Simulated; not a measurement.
## Electronic structure of F$_{2}$H$_{2}$SSi in real space

```yaml
atoms:
  - { symbol: Si, position_ang: [-0.1081, 0.4435, 0.1554] }
  - { symbol: H, position_ang: [-0.4031, 1.1659, -1.0918] }
  - { symbol: S, position_ang: [1.1025, -1.2624, -0.0857] }
  - { symbol: H, position_ang: [0.2348, -1.8220, -0.9482] }
  - { symbol: F, position_ang: [-1.4992, 0.0804, 0.8206] }
  - { symbol: F, position_ang: [0.6732, 1.3946, 1.1497] }
```

The reactant side of a reaction path; geometry: PBE0-D4/def2-TZVP.

All numbers below come from RKS PBE0-D4/def2-TZVPP.

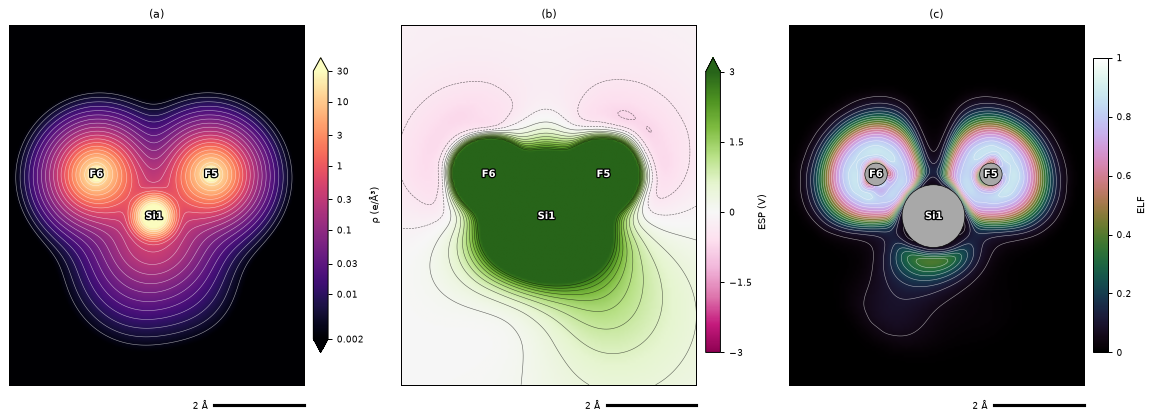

Figure 1. (a) total electron density; (b) molecular electrostatic potential; (c) ELF on the plane of atoms F5, Si1 and F6. Grey discs cover the atomic cores in the ELF map.

Read the bonding off the picture.

Answer.
- Atoms in the plane: Si and F.
- Si–F (1.58 Å): ρ is about 1.2 e/Å³ halfway; the ELF peaks at about 0.85 in the valence shell of F, 0.6 Å from its nucleus, and is about 0.50 at the midpoint.
- The ELF also peaks beside F6 and F5, away from the bonds: lone-pair regions.
- In this plane, outside the dense part of the molecule, the potential is most negative (−0.7 V) near F5.

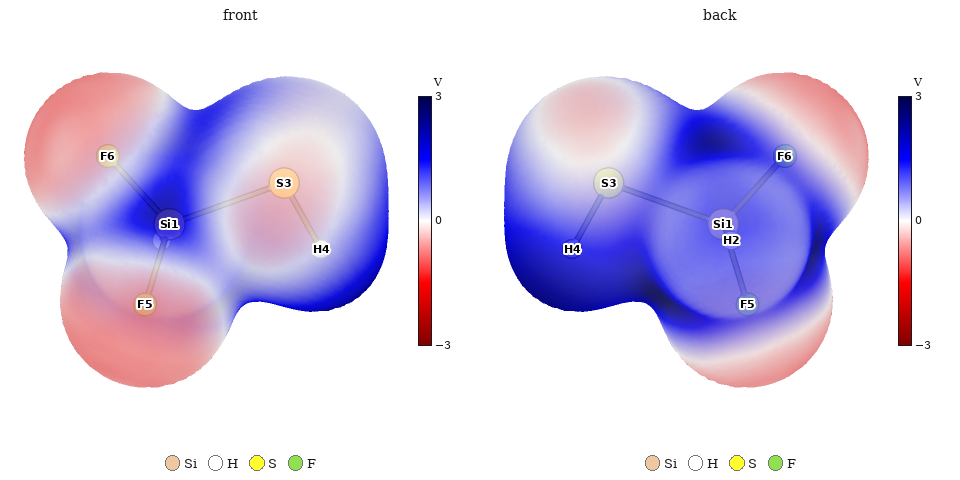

Figure 2. The electrostatic potential painted on the density surface at 0.004 e/bohr³, seen from the front and from behind; red is negative and blue positive.

Describe the electrostatic potential map.

Answer. The most negative region (about −0.7 V) lies over F5 and F6, the most positive (about +2.9 V) over Si1.

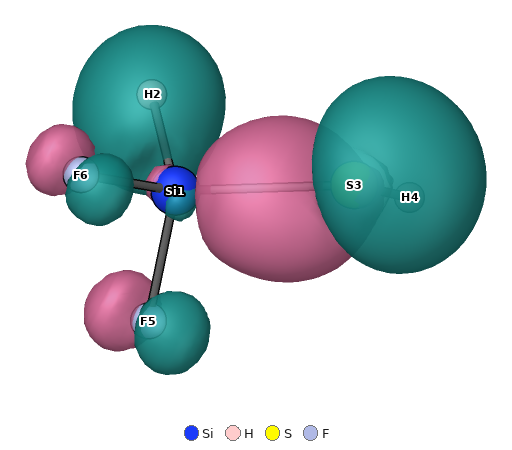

Figure 3. The HOMO−1 at ±0.15 Å⁻³ᐟ² (teal and pink are the two phases), seen from one side.

Describe this orbital and give its energy.

Answer. It lies mainly on S3 (about 50 %), Si1 (about 20 %), H2 (about 15 %) and F5 (about 5 %). Its energy is −9.73 eV.

Cost: the PBE0-D4/def2-TZVPP run behind this (6 atoms in its input) took 2.7 s of wall time on 2 threads of Arm Neoverse V1. The command was `dft run in.yaml --threads 2 --pin off --events-out ev --progress --plain --max-ram 4352MiB`. The host was shared with other jobs. The program was a development build.
